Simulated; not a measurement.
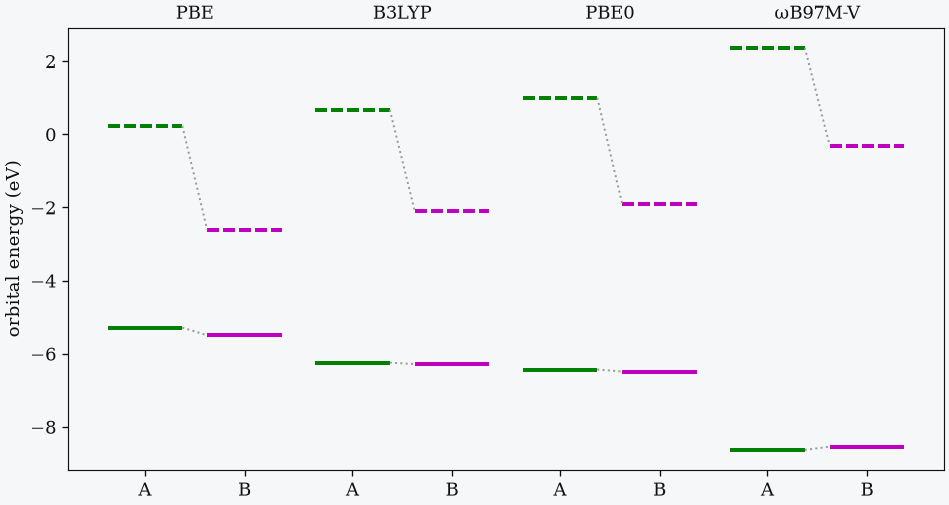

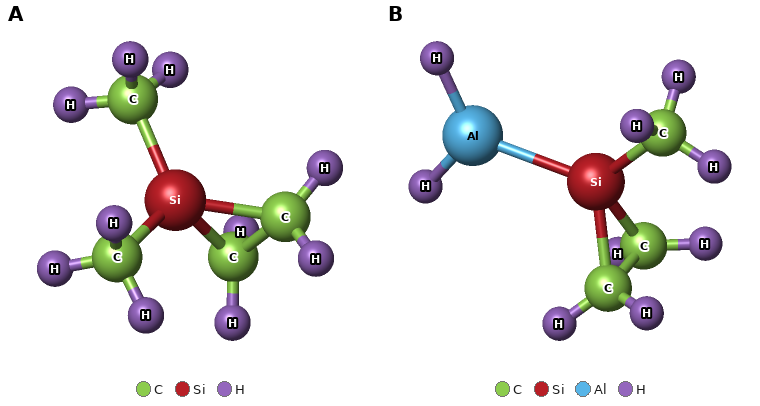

One change: A, C₄H₁₀Si (SMILES C[Si]1(C)CC1), becomes B, C₃H₉AlSi (SMILES C[Si]1([AlH2])CC1). CH₃ on Si is replaced by AlH₂. HOMO (solid) and LUMO (dashed) computed in def2-TZVPP at PBE0-D4/def2-TZVP geometries, both minima by their frequencies, gas phase. Empty levels above zero depend strongly on the basis.

Q: What does the change do to HOMO and LUMO?

A: PBE: the HOMO falls by 0.21 eV, the LUMO falls by 2.83 eV, and the separation goes from 5.51 to 2.89 eV. B3LYP: the HOMO falls by 0.04 eV, the LUMO falls by 2.76 eV, and the separation goes from 6.91 to 4.19 eV. PBE0: the HOMO falls by 0.05 eV, the LUMO falls by 2.90 eV, and the separation goes from 7.43 to 4.58 eV. ωB97M-V: the HOMO rises by 0.09 eV, the LUMO falls by 2.68 eV, and the separation goes from 11.00 to 8.23 eV.

Q: Do the functionals agree on the effect?

A: Not on every direction; the HOMO shift lies between −0.21 and 0.09 eV and the LUMO shift between −2.90 and −2.68 eV, while the separations themselves differ by up to 5.5 eV between functionals.
